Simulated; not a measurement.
Molecular dynamics of ZnH2Cl2O (part 1 of 5)

ZnH2Cl2O, computed with RHF/def2-SVP.

It belongs to a series of runs on one base structure; here: dynamics from the highest image of the converged band. Figures and captions count atoms from 1; the log counts them from 0 in places.

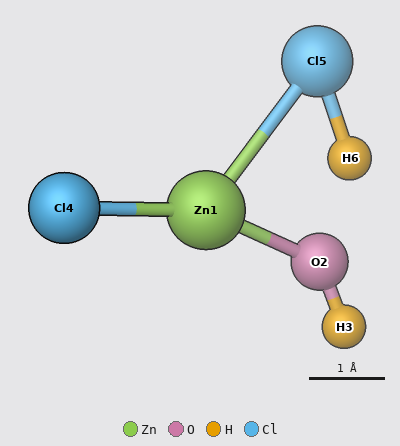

*The structure as given in the input (ball-and-stick view, seen at a tilt; atoms are numbered from 1 in the order of the input). Sticks mark near contacts.*

Bond lengths as drawn: Cl–H 1.39 Å, Cl–Zn 2.14 to 2.62 Å, H–O 0.94 Å and O–Zn 1.85 Å.

### The input
```yaml
crystal:
  periodic: [false, false, false]
  atoms:
    - { symbol: Zn, position_ang: [0.144844, 0.035107, -0.018107] }
    - { symbol: O, position_ang: [-0.085685, -0.034031, 1.816861] }
    - { symbol: H, position_ang: [-0.810231, -0.235806, 2.386216] }
    - { symbol: Cl, position_ang: [-0.343102, -0.0953, -2.100753] }
    - { symbol: Cl, position_ang: [2.41423, 0.664223, 1.125674] }
    - { symbol: H, position_ang: [1.318345, 0.356906, 1.917008] }
basis:
  gaussian: { orbitals: def2-SVP }
hamiltonian:
  xc: hf
md:
  timestep: 0.5
  n_steps: 200
  ensemble: nve
  temperature: 300.0
  initial_velocities: maxwell_boltzmann
  seed: 8469
```

Machine: 1 thread of AMD EPYC (Zen 5), 32 GiB of memory available, shared host.

Launch command:
```bash
dft run input.yaml --threads 1 --pin off --max-ram 2048MiB --backend cpu --events-out ev --progress --plain --runs-dir out
```

### Log
```
Engine: dft, x86_64-unknown-linux-gnu
Functional definition: HF
  exchange = exact_x
  correlation = 0
912 factors; integrals over basis functions are off by at most 3.8e-4 eV
mean field evaluation 1: about -75435.8490 eV, gradient 3.6e1 eV
mean field evaluation 2: about -75436.0500 eV, gradient 3.6e1 eV
mean field evaluation 4: about -75438.6461 eV, gradient 2.6e0 eV
mean field evaluation 8: about -75438.6749 eV, gradient 2.5e-1 eV
mean field -75438.67513032 eV, -2772.3201768685 hartree, gradient 2.4e-5 eV, S^2 0.000000; 0 other end points of the search recorded, 0 dependent functions left out
the calculation of the forces begins
reference -75438.67513032 eV, -2772.3201768685 hartree; 37, 37 occupied and 54, 54 virtual orbitals, 912 factors
md step     0: t =     0.00 fs  T =   300.0 K  F+E_penalty+E_count = -75438.67513032 eV  E_kin = 0.155112 eV  conserved = -75438.52001832 eV  (40 SCF iters)
these checks for a lower state are left out or cut short: starts, cluster_reference, orbital_swaps, neighbouring_geometries, increment
912 factors; integrals over basis functions are off by at most 3.8e-4 eV
mean field evaluation 16: about -75438.3760 eV, gradient 1.4e0 eV
mean field -75438.67344079 eV, -2772.3201147795 hartree, gradient 1.2e-5 eV, S^2 0.000000; 0 other end points of the search recorded, 0 dependent functions left out
the calculation of the forces begins
reference -75438.67344079 eV, -2772.3201147795 hartree; 37, 37 occupied and 54, 54 virtual orbitals, 912 factors
md step     1: t =     0.50 fs  T =   296.8 K  F+E_penalty+E_count = -75438.67344079 eV  E_kin = 0.153438 eV  conserved = -75438.52000303 eV  (37 SCF iters)
[... from here on the SCF iterations and repeated set-up lines of each step are left out, up to the last step ...]
md step     2: t =     1.00 fs  T =   287.4 K  F+E_penalty+E_count = -75438.66856677 eV  E_kin = 0.148603 eV  conserved = -75438.51996344 eV  (37 SCF iters)
md step     3: t =     1.50 fs  T =   273.1 K  F+E_penalty+E_count = -75438.66112646 eV  E_kin = 0.141218 eV  conserved = -75438.51990814 eV  (37 SCF iters)
md step     4: t =     2.00 fs  T =   255.6 K  F+E_penalty+E_count = -75438.65198916 eV  E_kin = 0.132141 eV  conserved = -75438.51984775 eV  (37 SCF iters)
md step     5: t =     2.50 fs  T =   236.6 K  F+E_penalty+E_count = -75438.64211117 eV  E_kin = 0.122320 eV  conserved = -75438.51979133 eV  (37 SCF iters)
md step     6: t =     3.00 fs  T =   217.9 K  F+E_penalty+E_count = -75438.63239435 eV  E_kin = 0.112651 eV  conserved = -75438.51974380 eV  (37 SCF iters)
md step     7: t =     3.50 fs  T =   201.0 K  F+E_penalty+E_count = -75438.62360714 eV  E_kin = 0.103902 eV  conserved = -75438.51970531 eV  (37 SCF iters)
md step     8: t =     4.00 fs  T =   187.0 K  F+E_penalty+E_count = -75438.61637751 eV  E_kin = 0.096705 eV  conserved = -75438.51967274 eV  (37 SCF iters)
md step     9: t =     4.50 fs  T =   177.1 K  F+E_penalty+E_count = -75438.61123520 eV  E_kin = 0.091593 eV  conserved = -75438.51964213 eV  (37 SCF iters)
md step    10: t =     5.00 fs  T =   172.2 K  F+E_penalty+E_count = -75438.60866370 eV  E_kin = 0.089052 eV  conserved = -75438.51961166 eV  (38 SCF iters)
md step    11: t =     5.50 fs  T =   173.2 K  F+E_penalty+E_count = -75438.60912500 eV  E_kin = 0.089544 eV  conserved = -75438.51958145 eV  (38 SCF iters)
md step    12: t =     6.00 fs  T =   180.8 K  F+E_penalty+E_count = -75438.61305232 eV  E_kin = 0.093500 eV  conserved = -75438.51955260 eV  (38 SCF iters)
md step    13: t =     6.50 fs  T =   195.9 K  F+E_penalty+E_count = -75438.62083303 eV  E_kin = 0.101309 eV  conserved = -75438.51952435 eV  (38 SCF iters)
md step    14: t =     7.00 fs  T =   219.2 K  F+E_penalty+E_count = -75438.63282213 eV  E_kin = 0.113330 eV  conserved = -75438.51949251 eV  (38 SCF iters)
md step    15: t =     7.50 fs  T =   251.4 K  F+E_penalty+E_count = -75438.64941185 eV  E_kin = 0.129962 eV  conserved = -75438.51945033 eV  (38 SCF iters)
md step    16: t =     8.00 fs  T =   293.5 K  F+E_penalty+E_count = -75438.67114937 eV  E_kin = 0.151760 eV  conserved = -75438.51938907 eV  (38 SCF iters)
md step    17: t =     8.50 fs  T =   347.3 K  F+E_penalty+E_count = -75438.69887570 eV  E_kin = 0.179572 eV  conserved = -75438.51930414 eV  (38 SCF iters)
md step    18: t =     9.00 fs  T =   415.1 K  F+E_penalty+E_count = -75438.73382719 eV  E_kin = 0.214632 eV  conserved = -75438.51919555 eV  (38 SCF iters)
md step    19: t =     9.50 fs  T =   500.1 K  F+E_penalty+E_count = -75438.77765536 eV  E_kin = 0.258578 eV  conserved = -75438.51907728 eV  (38 SCF iters)
md step    20: t =    10.00 fs  T =   605.9 K  F+E_penalty+E_count = -75438.83226152 eV  E_kin = 0.313273 eV  conserved = -75438.51898859 eV  (38 SCF iters)
md step    21: t =    10.50 fs  T =   735.4 K  F+E_penalty+E_count = -75438.89926760 eV  E_kin = 0.380250 eV  conserved = -75438.51901777 eV  (60 SCF iters)
md step    22: t =    11.00 fs  T =   888.6 K  F+E_penalty+E_count = -75438.97879470 eV  E_kin = 0.459464 eV  conserved = -75438.51933055 eV  (38 SCF iters)
md step    23: t =    11.50 fs  T =  1057.9 K  F+E_penalty+E_count = -75439.06716462 eV  E_kin = 0.546989 eV  conserved = -75438.52017551 eV  (38 SCF iters)
md step    24: t =    12.00 fs  T =  1221.9 K  F+E_penalty+E_count = -75439.15355752 eV  E_kin = 0.631783 eV  conserved = -75438.52177497 eV  (38 SCF iters)
md step    25: t =    12.50 fs  T =  1341.1 K  F+E_penalty+E_count = -75439.21738078 eV  E_kin = 0.693411 eV  conserved = -75438.52396985 eV  (38 SCF iters)
md step    26: t =    13.00 fs  T =  1365.3 K  F+E_penalty+E_count = -75439.23158160 eV  E_kin = 0.705927 eV  conserved = -75438.52565434 eV  (38 SCF iters)
md step    27: t =    13.50 fs  T =  1265.6 K  F+E_penalty+E_count = -75439.17921766 eV  E_kin = 0.654380 eV  conserved = -75438.52483814 eV  (37 SCF iters)
md step    28: t =    14.00 fs  T =  1081.4 K  F+E_penalty+E_count = -75439.07999254 eV  E_kin = 0.559117 eV  conserved = -75438.52087568 eV  (37 SCF iters)
md step    29: t =    14.50 fs  T =   923.4 K  F+E_penalty+E_count = -75438.99469824 eV  E_kin = 0.477442 eV  conserved = -75438.51725593 eV  (37 SCF iters)
md step    30: t =    15.00 fs  T =   883.6 K  F+E_penalty+E_count = -75438.97513483 eV  E_kin = 0.456872 eV  conserved = -75438.51826296 eV  (37 SCF iters)
md step    31: t =    15.50 fs  T =   938.8 K  F+E_penalty+E_count = -75439.00772037 eV  E_kin = 0.485386 eV  conserved = -75438.52233427 eV  (37 SCF iters)
md step    32: t =    16.00 fs  T =   984.2 K  F+E_penalty+E_count = -75439.03366962 eV  E_kin = 0.508870 eV  conserved = -75438.52479992 eV  (37 SCF iters)
md step    33: t =    16.50 fs  T =   945.2 K  F+E_penalty+E_count = -75439.01296525 eV  E_kin = 0.488729 eV  conserved = -75438.52423653 eV  (37 SCF iters)
md step    34: t =    17.00 fs  T =   825.3 K  F+E_penalty+E_count = -75438.94884567 eV  E_kin = 0.426731 eV  conserved = -75438.52211468 eV  (37 SCF iters)
md step    35: t =    17.50 fs  T =   677.1 K  F+E_penalty+E_count = -75438.87007765 eV  E_kin = 0.350106 eV  conserved = -75438.51997175 eV  (37 SCF iters)
md step    36: t =    18.00 fs  T =   560.6 K  F+E_penalty+E_count = -75438.80833339 eV  E_kin = 0.289860 eV  conserved = -75438.51847373 eV  (38 SCF iters)
md step    37: t =    18.50 fs  T =   520.4 K  F+E_penalty+E_count = -75438.78681789 eV  E_kin = 0.269093 eV  conserved = -75438.51772510 eV  (37 SCF iters)
md step    38: t =    19.00 fs  T =   579.9 K  F+E_penalty+E_count = -75438.81748883 eV  E_kin = 0.299821 eV  conserved = -75438.51766817 eV  (37 SCF iters)
md step    39: t =    19.50 fs  T =   740.8 K  F+E_penalty+E_count = -75438.90130202 eV  E_kin = 0.383020 eV  conserved = -75438.51828208 eV  (38 SCF iters)
md step    40: t =    20.00 fs  T =   984.0 K  F+E_penalty+E_count = -75439.02838619 eV  E_kin = 0.508759 eV  conserved = -75438.51962740 eV  (38 SCF iters)
md step    41: t =    20.50 fs  T =  1268.1 K  F+E_penalty+E_count = -75439.17740846 eV  E_kin = 0.655640 eV  conserved = -75438.52176885 eV  (37 SCF iters)
md step    42: t =    21.00 fs  T =  1529.7 K  F+E_penalty+E_count = -75439.31541860 eV  E_kin = 0.790906 eV  conserved = -75438.52451270 eV  (37 SCF iters)
md step    43: t =    21.50 fs  T =  1692.9 K  F+E_penalty+E_count = -75439.40221490 eV  E_kin = 0.875286 eV  conserved = -75438.52692867 eV  (37 SCF iters)
md step    44: t =    22.00 fs  T =  1699.5 K  F+E_penalty+E_count = -75439.40582322 eV  E_kin = 0.878735 eV  conserved = -75438.52708795 eV  (37 SCF iters)
md step    45: t =    22.50 fs  T =  1561.1 K  F+E_penalty+E_count = -75439.33059931 eV  E_kin = 0.807157 eV  conserved = -75438.52344193 eV  (37 SCF iters)
md step    46: t =    23.00 fs  T =  1387.0 K  F+E_penalty+E_count = -75439.23528631 eV  E_kin = 0.717129 eV  conserved = -75438.51815732 eV  (37 SCF iters)
md step    47: t =    23.50 fs  T =  1316.7 K  F+E_penalty+E_count = -75439.19752361 eV  E_kin = 0.680797 eV  conserved = -75438.51672663 eV  (38 SCF iters)
md step    48: t =    24.00 fs  T =  1387.9 K  F+E_penalty+E_count = -75439.23801374 eV  E_kin = 0.717607 eV  conserved = -75438.52040636 eV  (38 SCF iters)
md step    49: t =    24.50 fs  T =  1506.5 K  F+E_penalty+E_count = -75439.30332455 eV  E_kin = 0.778942 eV  conserved = -75438.52438297 eV  (38 SCF iters)
md step    50: t =    25.00 fs  T =  1557.5 K  F+E_penalty+E_count = -75439.33052544 eV  E_kin = 0.805265 eV  conserved = -75438.52526061 eV  (38 SCF iters)
md step    51: t =    25.50 fs  T =  1498.5 K  F+E_penalty+E_count = -75439.29851423 eV  E_kin = 0.774762 eV  conserved = -75438.52375246 eV  (38 SCF iters)
md step    52: t =    26.00 fs  T =  1356.7 K  F+E_penalty+E_count = -75439.22317386 eV  E_kin = 0.701486 eV  conserved = -75438.52168824 eV  (38 SCF iters)
md step    53: t =    26.50 fs  T =  1183.9 K  F+E_penalty+E_count = -75439.13217838 eV  E_kin = 0.612113 eV  conserved = -75438.52006564 eV  (60 SCF iters)
md step    54: t =    27.00 fs  T =  1025.1 K  F+E_penalty+E_count = -75439.04908069 eV  E_kin = 0.530015 eV  conserved = -75438.51906560 eV  (39 SCF iters)
md step    55: t =    27.50 fs  T =   910.3 K  F+E_penalty+E_count = -75438.98919394 eV  E_kin = 0.470659 eV  conserved = -75438.51853448 eV  (39 SCF iters)
md step    56: t =    28.00 fs  T =   856.3 K  F+E_penalty+E_count = -75438.96102087 eV  E_kin = 0.442738 eV  conserved = -75438.51828257 eV  (38 SCF iters)
md step    57: t =    28.50 fs  T =   871.3 K  F+E_penalty+E_count = -75438.96870523 eV  E_kin = 0.450505 eV  conserved = -75438.51820048 eV  (39 SCF iters)
md step    58: t =    29.00 fs  T =   957.8 K  F+E_penalty+E_count = -75439.01354222 eV  E_kin = 0.495242 eV  conserved = -75438.51830071 eV  (39 SCF iters)
md step    59: t =    29.50 fs  T =  1112.2 K  F+E_penalty+E_count = -75439.09380367 eV  E_kin = 0.575069 eV  conserved = -75438.51873446 eV  (39 SCF iters)
md step    60: t =    30.00 fs  T =  1320.7 K  F+E_penalty+E_count = -75439.20262983 eV  E_kin = 0.682858 eV  conserved = -75438.51977150 eV  (39 SCF iters)
md step    61: t =    30.50 fs  T =  1552.7 K  F+E_penalty+E_count = -75439.32445376 eV  E_kin = 0.802798 eV  conserved = -75438.52165543 eV  (38 SCF iters)
md step    62: t =    31.00 fs  T =  1756.6 K  F+E_penalty+E_count = -75439.43242252 eV  E_kin = 0.908240 eV  conserved = -75438.52418237 eV  (38 SCF iters)
md step    63: t =    31.50 fs  T =  1870.7 K  F+E_penalty+E_count = -75439.49324205 eV  E_kin = 0.967235 eV  conserved = -75438.52600730 eV  (38 SCF iters)
md step    64: t =    32.00 fs  T =  1864.0 K  F+E_penalty+E_count = -75439.48845004 eV  E_kin = 0.963781 eV  conserved = -75438.52466921 eV  (37 SCF iters)
md step    65: t =    32.50 fs  T =  1795.4 K  F+E_penalty+E_count = -75439.44779428 eV  E_kin = 0.928270 eV  conserved = -75438.51952474 eV  (37 SCF iters)
md step    66: t =    33.00 fs  T =  1808.7 K  F+E_penalty+E_count = -75439.45086336 eV  E_kin = 0.935193 eV  conserved = -75438.51567045 eV  (37 SCF iters)
md step    67: t =    33.50 fs  T =  1999.1 K  F+E_penalty+E_count = -75439.55236940 eV  E_kin = 1.033617 eV  conserved = -75438.51875225 eV  (37 SCF iters)
md step    68: t =    34.00 fs  T =  2287.3 K  F+E_penalty+E_count = -75439.70799935 eV  E_kin = 1.182609 eV  conserved = -75438.52539074 eV  (37 SCF iters)
md step    69: t =    34.50 fs  T =  2496.4 K  F+E_penalty+E_count = -75439.81948559 eV  E_kin = 1.290724 eV  conserved = -75438.52876208 eV  (37 SCF iters)
md step    70: t =    35.00 fs  T =  2518.6 K  F+E_penalty+E_count = -75439.82988335 eV  E_kin = 1.302220 eV  conserved = -75438.52766326 eV  (37 SCF iters)
md step    71: t =    35.50 fs  T =  2366.1 K  F+E_penalty+E_count = -75439.74797824 eV  E_kin = 1.223390 eV  conserved = -75438.52458847 eV  (37 SCF iters)
md step    72: t =    36.00 fs  T =  2117.5 K  F+E_penalty+E_count = -75439.61640963 eV  E_kin = 1.094852 eV  conserved = -75438.52155718 eV  (37 SCF iters)
md step    73: t =    36.50 fs  T =  1859.6 K  F+E_penalty+E_count = -75439.48079166 eV  E_kin = 0.961479 eV  conserved = -75438.51931270 eV  (37 SCF iters)
md step    74: t =    37.00 fs  T =  1660.2 K  F+E_penalty+E_count = -75439.37638966 eV  E_kin = 0.858406 eV  conserved = -75438.51798377 eV  (37 SCF iters)
md step    75: t =    37.50 fs  T =  1561.7 K  F+E_penalty+E_count = -75439.32495297 eV  E_kin = 0.807468 eV  conserved = -75438.51748498 eV  (37 SCF iters)
md step    76: t =    38.00 fs  T =  1579.4 K  F+E_penalty+E_count = -75439.33451318 eV  E_kin = 0.816614 eV  conserved = -75438.51789918 eV  (36 SCF iters)
md step    77: t =    38.50 fs  T =  1700.1 K  F+E_penalty+E_count = -75439.39838567 eV  E_kin = 0.879032 eV  conserved = -75438.51935353 eV  (37 SCF iters)
md step    78: t =    39.00 fs  T =  1879.8 K  F+E_penalty+E_count = -75439.49381605 eV  E_kin = 0.971929 eV  conserved = -75438.52188700 eV  (37 SCF iters)
md step    79: t =    39.50 fs  T =  2045.9 K  F+E_penalty+E_count = -75439.58279924 eV  E_kin = 1.057827 eV  conserved = -75438.52497186 eV  (37 SCF iters)
md step    80: t =    40.00 fs  T =  2118.4 K  F+E_penalty+E_count = -75439.62218164 eV  E_kin = 1.095276 eV  conserved = -75438.52690567 eV  (37 SCF iters)
md step    81: t =    40.50 fs  T =  2063.5 K  F+E_penalty+E_count = -75439.59171798 eV  E_kin = 1.066912 eV  conserved = -75438.52480599 eV  (36 SCF iters)
md step    82: t =    41.00 fs  T =  1961.9 K  F+E_penalty+E_count = -75439.53280472 eV  E_kin = 1.014369 eV  conserved = -75438.51843580 eV  (36 SCF iters)
md step    83: t =    41.50 fs  T =  1987.8 K  F+E_penalty+E_count = -75439.54227396 eV  E_kin = 1.027774 eV  conserved = -75438.51450018 eV  (36 SCF iters)
md step    84: t =    42.00 fs  T =  2235.7 K  F+E_penalty+E_count = -75439.67500457 eV  E_kin = 1.155942 eV  conserved = -75438.51906212 eV  (36 SCF iters)
md step    85: t =    42.50 fs  T =  2588.3 K  F+E_penalty+E_count = -75439.86502149 eV  E_kin = 1.338237 eV  conserved = -75438.52678440 eV  (37 SCF iters)
md step    86: t =    43.00 fs  T =  2836.2 K  F+E_penalty+E_count = -75439.99637505 eV  E_kin = 1.466453 eV  conserved = -75438.52992197 eV  (58 SCF iters)
md step    87: t =    43.50 fs  T =  2871.2 K  F+E_penalty+E_count = -75440.01259976 eV  E_kin = 1.484503 eV  conserved = -75438.52809680 eV  (37 SCF iters)
md step    88: t =    44.00 fs  T =  2720.7 K  F+E_penalty+E_count = -75439.93127823 eV  E_kin = 1.406734 eV  conserved = -75438.52454390 eV  (37 SCF iters)
md step    89: t =    44.50 fs  T =  2475.2 K  F+E_penalty+E_count = -75439.80119426 eV  E_kin = 1.279755 eV  conserved = -75438.52143925 eV  (37 SCF iters)
md step    90: t =    45.00 fs  T =  2222.6 K  F+E_penalty+E_count = -75439.66857028 eV  E_kin = 1.149189 eV  conserved = -75438.51938147 eV  (37 SCF iters)
md step    91: t =    45.50 fs  T =  2025.4 K  F+E_penalty+E_count = -75439.56549598 eV  E_kin = 1.047221 eV  conserved = -75438.51827453 eV  (38 SCF iters)
md step    92: t =    46.00 fs  T =  1918.2 K  F+E_penalty+E_count = -75439.50972169 eV  E_kin = 0.991790 eV  conserved = -75438.51793175 eV  (38 SCF iters)
md step    93: t =    46.50 fs  T =  1911.7 K  F+E_penalty+E_count = -75439.50673838 eV  E_kin = 0.988436 eV  conserved = -75438.51830203 eV  (39 SCF iters)
md step    94: t =    47.00 fs  T =  1993.8 K  F+E_penalty+E_count = -75439.55038465 eV  E_kin = 1.030869 eV  conserved = -75438.51951534 eV  (39 SCF iters)
md step    95: t =    47.50 fs  T =  2126.4 K  F+E_penalty+E_count = -75439.62124661 eV  E_kin = 1.099450 eV  conserved = -75438.52179658 eV  (38 SCF iters)
md step    96: t =    48.00 fs  T =  2242.3 K  F+E_penalty+E_count = -75439.68447367 eV  E_kin = 1.159377 eV  conserved = -75438.52509657 eV  (37 SCF iters)
md step    97: t =    48.50 fs  T =  2253.0 K  F+E_penalty+E_count = -75439.69309891 eV  E_kin = 1.164896 eV  conserved = -75438.52820300 eV  (37 SCF iters)
md step    98: t =    49.00 fs  T =  2092.1 K  F+E_penalty+E_count = -75439.60960241 eV  E_kin = 1.081701 eV  conserved = -75438.52790110 eV  (37 SCF iters)
md step    99: t =    49.50 fs  T =  1802.4 K  F+E_penalty+E_count = -75439.45324630 eV  E_kin = 0.931923 eV  conserved = -75438.52132284 eV  (37 SCF iters)
md step   100: t =    50.00 fs  T =  1582.8 K  F+E_penalty+E_count = -75439.33155644 eV  E_kin = 0.818364 eV  conserved = -75438.51319280 eV  (37 SCF iters)
md step   101: t =    50.50 fs  T =  1641.8 K  F+E_penalty+E_count = -75439.36293921 eV  E_kin = 0.848883 eV  conserved = -75438.51405610 eV  (37 SCF iters)
md step   102: t =    51.00 fs  T =  1957.1 K  F+E_penalty+E_count = -75439.53483605 eV  E_kin = 1.011884 eV  conserved = -75438.52295193 eV  (37 SCF iters)
md step   103: t =    51.50 fs  T =  2296.8 K  F+E_penalty+E_count = -75439.71677821 eV  E_kin = 1.187517 eV  conserved = -75438.52926160 eV  (37 SCF iters)
md step   104: t =    52.00 fs  T =  2467.5 K  F+E_penalty+E_count = -75439.80520499 eV  E_kin = 1.275775 eV  conserved = -75438.52942986 eV  (37 SCF iters)
md step   105: t =    52.50 fs  T =  2433.9 K  F+E_penalty+E_count = -75439.78492483 eV  E_kin = 1.258447 eV  conserved = -75438.52647779 eV  (37 SCF iters)
md step   106: t =    53.00 fs  T =  2263.4 K  F+E_penalty+E_count = -75439.69346026 eV  E_kin = 1.170254 eV  conserved = -75438.52320619 eV  (37 SCF iters)
md step   107: t =    53.50 fs  T =  2046.7 K  F+E_penalty+E_count = -75439.57884063 eV  E_kin = 1.058210 eV  conserved = -75438.52063097 eV  (37 SCF iters)
md step   108: t =    54.00 fs  T =  1860.9 K  F+E_penalty+E_count = -75439.48107326 eV  E_kin = 0.962144 eV  conserved = -75438.51892953 eV  (37 SCF iters)
md step   109: t =    54.50 fs  T =  1758.5 K  F+E_penalty+E_count = -75439.42734768 eV  E_kin = 0.909227 eV  conserved = -75438.51812087 eV  (37 SCF iters)
md step   110: t =    55.00 fs  T =  1764.7 K  F+E_penalty+E_count = -75439.43071566 eV  E_kin = 0.912419 eV  conserved = -75438.51829701 eV  (37 SCF iters)
md step   111: t =    55.50 fs  T =  1873.5 K  F+E_penalty+E_count = -75439.48831788 eV  E_kin = 0.968665 eV  conserved = -75438.51965256 eV  (37 SCF iters)
md step   112: t =    56.00 fs  T =  2042.9 K  F+E_penalty+E_count = -75439.57863581 eV  E_kin = 1.056257 eV  conserved = -75438.52237864 eV  (37 SCF iters)
md step   113: t =    56.50 fs  T =  2192.0 K  F+E_penalty+E_count = -75439.65963155 eV  E_kin = 1.133336 eV  conserved = -75438.52629581 eV  (37 SCF iters)
md step   114: t =    57.00 fs  T =  2212.0 K  F+E_penalty+E_count = -75439.67376539 eV  E_kin = 1.143718 eV  conserved = -75438.53004784 eV  (37 SCF iters)
```

The run behind this (6 atoms in its input) took 3 min on one thread of AMD EPYC 9R45 (Zen 5). The machine was shared, so the time is rough. The program was a development build.
